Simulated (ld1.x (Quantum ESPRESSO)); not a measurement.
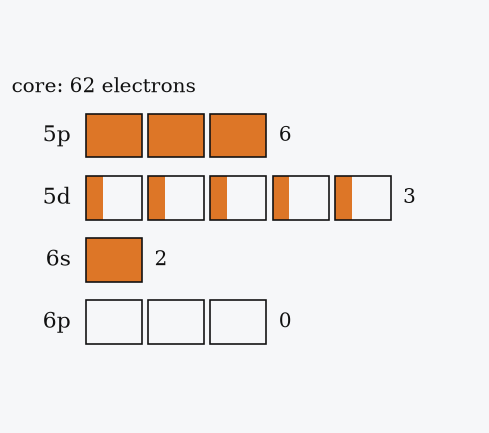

Figure 1. The valence shells of the reference configuration: a box for each of the 2l + 1 orbitals, shaded by the share of the shell that is filled, with the electron count at the right.

**Ta: pseudopotential generation (part 1 of 2)**

System: tantalum (Ta, Z = 73), core [Kr] 4d10 4f14 5s2, reference valence 5p6 5d3 6s2 6p0, valence charge 11.
Method: ultrasoft potential, PBE, scalar-relativistic, made with ld1.x (Quantum ESPRESSO) 7.5.

The input:
```
 &input
   title='Ta', zed=73., rel=1, dft='PBE', iswitch=3,
   config='[Xe] 4f14 5d3 6s2 6p0',
   nld=3, rlderiv=3.00, eminld=-5.0, emaxld=5.0, deld=0.02
 /
 &inputp
   pseudotype=3, tm=.true., lloc=-2, rcloc=2.00,
   nlcc=.true., new_core_ps=.true., rcore=1.15,
   file_pseudopw='Ta.UPF', file_wfcaegen='ae.wfc', file_wfcncgen='nc.wfc', file_beta='beta', file_chi='chi', file_wfcusgen='us.wfc'
 /
6
6S  1  0   2.00   0.00  2.15  2.75  0.0
6S  1  0   0.00  -0.10  2.15  2.75  0.0
5P  2  1   6.00   0.00  1.95  2.15  0.0
6P  3  1   0.00   0.00  1.95  2.15  0.0
5D  3  2   3.00   0.00  2.30  2.75  0.0
5D  3  2   0.00   1.60  2.30  2.75  0.0
 &test
   configts(1)='5p6 5d3 6s2 6p0'
 /
```

Input of the test run:
```
 &input
   title='Ta', zed=73., rel=1, dft='PBE', iswitch=2,
   config='[Xe] 4f14 5d3 6s2 6p0'
 /
 &test
   file_pseudo='Ta.UPF', nconf=8,
   configts(1)='5p6 5d3 6s2 6p0',
   configts(2)='5p6 5d3 6s1 6p0',
   configts(3)='5p6 5d3 6s0 6p0',
   configts(4)='5p6 5d2 6s0 6p0',
   configts(5)='5p6 5d3 6s1 6p1',
   configts(6)='5p6 5d3 6s0 6p2',
   configts(7)='5p6 5d3.5 6s1.5 6p0',
   configts(8)='5p5 5d3 6s2 6p0'
 /
```

Hardware: 1 CPU thread, shared host.

Run as:
```bash
ld1.x < Ta.in > Ta.out
```

Output:
```
     Program LD1 v.7.5
     --------------------------- All-electron run ----------------------------

     Ta
     scalar relativistic calculation

     atomic number is 73.00
     dft =PBE   lsd =0 sic =0 latt =0  beta=0.20 tr2=1.0E-14
     Exchange-correlation= PBE
                           (   1   4   3   4   0   0   0)
     mesh =1273 r(mesh) = 100.43799 a.u. xmin = -7.00 dx = 0.01250
     1 Ry =  13.60569312 eV, c = 137.03599908

     n l     nl                  e(Ry)          e(Ha)          e(eV)
     1 0     1S 1( 2.00)     -4951.7605     -2475.8802    -67372.1337
     2 0     2S 1( 2.00)      -850.7551      -425.3776    -11575.1131
     2 1     2P 1( 6.00)      -745.4767      -372.7383    -10142.7271
     3 0     3S 1( 2.00)      -194.8940       -97.4470     -2651.6676
     3 1     3P 1( 6.00)      -163.5864       -81.7932     -2225.7059
     4 0     4S 1( 2.00)       -39.7359       -19.8680      -540.6347
     4 1     4P 1( 6.00)       -29.4680       -14.7340      -400.9329
     3 2     3D 1(10.00)      -127.0809       -63.5405     -1729.0238
     5 0     5S 1( 2.00)        -5.3656        -2.6828       -73.0021
     5 1     5P 1( 6.00)        -2.8957        -1.4479       -39.3986
     4 2     4D 1(10.00)       -16.3309        -8.1655      -222.1936
     4 3     4F 1(14.00)        -1.8157        -0.9079       -24.7045
     5 2     5D 1( 3.00)        -0.2639        -0.1320        -3.5906
     6 0     6S 1( 2.00)        -0.4000        -0.2000        -5.4422
     6 1     6P 1( 0.00)        -0.1023        -0.0511        -1.3912

     final scf error:  1.8E-15 reached in  29 iterations

     Etot =  -31209.127620 Ry,  -15604.563810 Ha, -424621.813034 eV

     Ekin =   34296.311234 Ry,   17148.155617 Ha,  466625.085903 eV
     Encl =  -77083.937461 Ry,  -38541.968731 Ha,-1048780.397810 eV
     Eh   =   12208.679052 Ry,    6104.339526 Ha,  166107.540615 eV
     Exc  =    -630.180445 Ry,    -315.090222 Ha,   -8574.041741 eV

     normalization and overlap integrals

     s(1S/1S) =  1.000000  <r> =   0.0187  <r2> =    0.0005  r(max) =   0.0116
     s(2S/2S) =  1.000000  <r> =   0.0789  <r2> =    0.0074  r(max) =   0.0670
     s(2P/2P) =  1.000000  <r> =   0.0706  <r2> =    0.0061  r(max) =   0.0549
     s(3S/3S) =  1.000000  <r> =   0.2048  <r2> =    0.0479  r(max) =   0.1891
     s(3P/3P) =  1.000000  <r> =   0.2049  <r2> =    0.0487  r(max) =   0.1868
     s(4S/4S) =  1.000000  <r> =   0.4587  <r2> =    0.2376  r(max) =   0.4262
     s(4P/4P) =  1.000000  <r> =   0.4877  <r2> =    0.2706  r(max) =   0.4480
     s(3D/3D) =  1.000000  <r> =   0.1856  <r2> =    0.0404  r(max) =   0.1529
     s(5S/5S) =  1.000000  <r> =   1.1000  <r2> =    1.3609  r(max) =   0.9847
     s(5P/5P) =  1.000000  <r> =   1.2940  <r2> =    1.9028  r(max) =   1.1298
     s(4D/4D) =  1.000000  <r> =   0.5231  <r2> =    0.3173  r(max) =   0.4593
     s(4F/4F) =  1.000000  <r> =   0.6395  <r2> =    0.5210  r(max) =   0.4424
     s(5D/5D) =  1.000000  <r> =   2.2575  <r2> =    6.3202  r(max) =   1.5833
     s(6S/6S) =  1.000000  <r> =   3.2994  <r2> =   12.4368  r(max) =   2.7789
     s(6P/6P) =  1.000000  <r> =   4.9596  <r2> =   28.8401  r(max) =   3.8944

     ------------------------ End of All-electron run ------------------------

     --------------------- Generating US pseudopotential ---------------------

      Generating local potential from pseudized AE potential:
      Matching radius rcloc =   2.0000
      Enforcing V''(0)=0 (lloc=-2)

      Local pseudo, rcloc= 1.983 Estimated cut-off energy=     8.26 Ry

      Computing core charge for nlcc:

       r > 1.16 : true rho core
      Core charge pseudized with two Bessel functions
      Integrated core pseudo-charge :  14.85

      Wfc   6S  rcut= 2.137  Using Troullier-Martins method
      Wfc-us  6S rcutus= 2.744  Estimated cut-off energy=     5.88 Ry

      Wfc   6S  rcut= 2.137  Using Troullier-Martins method
      Wfc-us  6S rcutus= 2.744  Estimated cut-off energy=     6.30 Ry

      Wfc   5P  rcut= 1.934  Using Troullier-Martins method
      Wfc-us  5P rcutus= 2.137  Estimated cut-off energy=    18.86 Ry

      Wfc   6P  rcut= 1.934  Using Troullier-Martins method
      Wfc-us  6P rcutus= 2.137  Estimated cut-off energy=    35.07 Ry

      Wfc   5D  rcut= 2.304  Using Troullier-Martins method
      Wfc-us  5D rcutus= 2.744  Estimated cut-off energy=    15.39 Ry

      Wfc   5D  rcut= 2.304  Using Troullier-Martins method
      Wfc-us  5D rcutus= 2.744  Estimated cut-off energy=    28.82 Ry

     ------------------- End of pseudopotential generation -------------------

     --------------------------- All-electron run ----------------------------

     Ta
     scalar relativistic calculation

     atomic number is 73.00
     dft =PBE   lsd =0 sic =0 latt =0  beta=0.20 tr2=1.0E-14
     Exchange-correlation= PBE
                           (   1   4   3   4   0   0   0)
     mesh =1273 r(mesh) = 100.43799 a.u. xmin = -7.00 dx = 0.01250
     1 Ry =  13.60569312 eV, c = 137.03599908

     n l     nl                  e(Ry)          e(Ha)          e(eV)
     1 0     1S 1( 2.00)     -4951.7605     -2475.8802    -67372.1337
     2 0     2S 1( 2.00)      -850.7551      -425.3776    -11575.1131
     2 1     2P 1( 6.00)      -745.4767      -372.7383    -10142.7271
     3 0     3S 1( 2.00)      -194.8940       -97.4470     -2651.6676
     3 1     3P 1( 6.00)      -163.5864       -81.7932     -2225.7059
     4 0     4S 1( 2.00)       -39.7359       -19.8680      -540.6347
     4 1     4P 1( 6.00)       -29.4680       -14.7340      -400.9329
     3 2     3D 1(10.00)      -127.0809       -63.5405     -1729.0238
     5 0     5S 1( 2.00)        -5.3656        -2.6828       -73.0021
     5 1     5P 1( 6.00)        -2.8957        -1.4479       -39.3986
     4 2     4D 1(10.00)       -16.3309        -8.1655      -222.1936
     4 3     4F 1(14.00)        -1.8157        -0.9079       -24.7045
     5 2     5D 1( 3.00)        -0.2639        -0.1320        -3.5906
     6 0     6S 1( 2.00)        -0.4000        -0.2000        -5.4422
     6 1     6P 1( 0.00)        -0.1023        -0.0511        -1.3912

     final scf error:  1.8E-15 reached in  29 iterations

     Etot =  -31209.127620 Ry,  -15604.563810 Ha, -424621.813034 eV

     Ekin =   34296.311234 Ry,   17148.155617 Ha,  466625.085903 eV
     Encl =  -77083.937461 Ry,  -38541.968731 Ha,-1048780.397810 eV
     Eh   =   12208.679052 Ry,    6104.339526 Ha,  166107.540615 eV
     Exc  =    -630.180445 Ry,    -315.090222 Ha,   -8574.041741 eV

     normalization and overlap integrals

     s(1S/1S) =  1.000000  <r> =   0.0187  <r2> =    0.0005  r(max) =   0.0116
     s(2S/2S) =  1.000000  <r> =   0.0789  <r2> =    0.0074  r(max) =   0.0670
     s(2P/2P) =  1.000000  <r> =   0.0706  <r2> =    0.0061  r(max) =   0.0549
     s(3S/3S) =  1.000000  <r> =   0.2048  <r2> =    0.0479  r(max) =   0.1891
     s(3P/3P) =  1.000000  <r> =   0.2049  <r2> =    0.0487  r(max) =   0.1868
     s(4S/4S) =  1.000000  <r> =   0.4587  <r2> =    0.2376  r(max) =   0.4262
     s(4P/4P) =  1.000000  <r> =   0.4877  <r2> =    0.2706  r(max) =   0.4480
     s(3D/3D) =  1.000000  <r> =   0.1856  <r2> =    0.0404  r(max) =   0.1529
     s(5S/5S) =  1.000000  <r> =   1.1000  <r2> =    1.3609  r(max) =   0.9847
     s(5P/5P) =  1.000000  <r> =   1.2940  <r2> =    1.9028  r(max) =   1.1298
     s(4D/4D) =  1.000000  <r> =   0.5231  <r2> =    0.3173  r(max) =   0.4593
     s(4F/4F) =  1.000000  <r> =   0.6395  <r2> =    0.5210  r(max) =   0.4424
     s(5D/5D) =  1.000000  <r> =   2.2575  <r2> =    6.3202  r(max) =   1.5833
     s(6S/6S) =  1.000000  <r> =   3.2994  <r2> =   12.4368  r(max) =   2.7789
     s(6P/6P) =  1.000000  <r> =   4.9596  <r2> =   28.8401  r(max) =   3.8944

     ------------------------ End of All-electron run ------------------------

     Computing logarithmic derivative in   3.01413

       Warning: n=3, l=1 expected 1 nodes, found 0
       Setting wfc to zero for this iteration
       (This warning will only be printed once per wavefunction)

       Zero norm: self consistency problem; state:  4 (l=  1, j=0.0)
     Computing logarithmic derivative in   3.01413
     Computing the partial wave expansion
     R is outside the sphere for l=    0 j= 0.00
     R is outside the sphere for l=    0 j= 0.00
     R is outside the sphere for l=    1 j= 0.00
     R is outside the sphere for l=    1 j= 0.00
     R is outside the sphere for l=    2 j= 0.00
     R is outside the sphere for l=    2 j= 0.00

     ---------------------- Testing the pseudopotential ----------------------

     Ta
     scalar relativistic calculation

     atomic number is 73.00   valence charge is 11.00
     dft =PBE   lsd =0 sic =0 latt =0  beta=0.20 tr2=1.0E-14
     mesh =1273 r(mesh) = 100.43799 xmin = -7.00 dx = 0.01250

     n l     nl             e AE (Ry)        e PS (Ry)    De AE-PS (Ry)
     2 1     5P   1( 6.00)       -2.89574       -2.89574       -0.00000
     3 2     5D   1( 3.00)       -0.26390       -0.26390        0.00000
     1 0     6S   1( 2.00)       -0.40000       -0.40000        0.00000
     3 1     6P   1( 0.00)       -0.10225       -0.10225        0.00000

     eps = 2.0E-15  iter =  3

     Etot =  -31209.127620 Ry,  -15604.563810 Ha, -424621.813034 eV
     Etotps =  -109.519899 Ry,     -54.759949 Ha,   -1490.094132 eV

     Ekin =      20.459941 Ry,      10.229970 Ha,     278.371678 eV
     Encl =    -139.250073 Ry,     -69.625037 Ha,   -1894.593762 eV
     Ehrt =      59.865368 Ry,      29.932684 Ha,     814.509820 eV
     Ecxc =     -46.533885 Ry,     -23.266943 Ha,    -633.125764 eV
     (Ecc =     -32.412067 Ry,     -16.206033 Ha,    -440.988637 eV)
     Epseu=      -4.061249 Ry,      -2.030624 Ha,     -55.256105 eV

     ---------------------- End of pseudopotential test ----------------------
```

Output of the test run (extracts):
```
     ---------------------- Testing the pseudopotential ----------------------

     Ta
     scalar relativistic calculation

     atomic number is 73.00   valence charge is 11.00
     dft =PBE   lsd =0 sic =0 latt =0  beta=0.20 tr2=1.0E-14
     mesh =1273 r(mesh) = 100.43799 xmin = -7.00 dx = 0.01250

     n l     nl             e AE (Ry)        e PS (Ry)    De AE-PS (Ry)
     2 1     5P   1( 6.00)       -2.89574       -2.89574       -0.00000
     3 2     5D   1( 3.00)       -0.26390       -0.26390        0.00000
     1 0     6S   1( 2.00)       -0.40000       -0.40000        0.00000
     3 1     6P   1( 0.00)       -0.10225       -0.10225        0.00000

     eps = 1.9E-15  iter =  3

     Etot =  -31209.127623 Ry,  -15604.563811 Ha, -424621.813070 eV
     Etotps =  -109.519899 Ry,     -54.759949 Ha,   -1490.094133 eV

     Ekin =      20.459941 Ry,      10.229970 Ha,     278.371678 eV
     Encl =    -139.250073 Ry,     -69.625037 Ha,   -1894.593762 eV
     Ehrt =      59.865368 Ry,      29.932684 Ha,     814.509821 eV
     Ecxc =     -46.533885 Ry,     -23.266943 Ha,    -633.125764 eV
     (Ecc =     -32.412067 Ry,     -16.206033 Ha,    -440.988637 eV)
     Epseu=      -4.061249 Ry,      -2.030624 Ha,     -55.256105 eV

     ---------------------- End of pseudopotential test ----------------------

     ---------------------- Testing the pseudopotential ----------------------

     Ta
     scalar relativistic calculation

     atomic number is 73.00   valence charge is 11.00
     dft =PBE   lsd =0 sic =0 latt =0  beta=0.20 tr2=1.0E-14
     mesh =1273 r(mesh) = 100.43799 xmin = -7.00 dx = 0.01250

     n l     nl             e AE (Ry)        e PS (Ry)    De AE-PS (Ry)
     2 1     5P   1( 6.00)       -3.42663       -3.43126        0.00464
     3 2     5D   1( 3.00)       -0.77071       -0.77419        0.00349
     1 0     6S   1( 1.00)       -0.85403       -0.85628        0.00225
     3 1     6P   1( 0.00)       -0.48603       -0.48603        0.00000

     eps = 7.9E-15  iter =  8

     Etot =  -31208.505287 Ry,  -15604.252643 Ha, -424613.345757 eV
     Etotps =  -108.896452 Ry,     -54.448226 Ha,   -1481.611703 eV
     dEtot_ae =       0.622336 Ry
     dEtot_ps =       0.623447 Ry,   Delta E=      -0.001111 Ry

     Ekin =      20.649473 Ry,      10.324736 Ha,     280.950390 eV
     Encl =    -133.374022 Ry,     -66.687011 Ha,   -1814.646019 eV
     Ehrt =      54.326875 Ry,      27.163437 Ha,     739.154788 eV
     Ecxc =     -46.182770 Ry,     -23.091385 Ha,    -628.348599 eV
     (Ecc =     -32.412067 Ry,     -16.206033 Ha,    -440.988637 eV)
     Epseu=      -4.316007 Ry,      -2.158003 Ha,     -58.722264 eV

     ---------------------- End of pseudopotential test ----------------------
```

(Continued in part 2.) Outcome of the run: generated, with a spurious state above the valence levels; the Bessel test doesn't meet the 5p level; ld1.x warns of wrong node counts.

Cost: the calculation behind this took 2.5 s of wall time on one thread (processor not recorded).
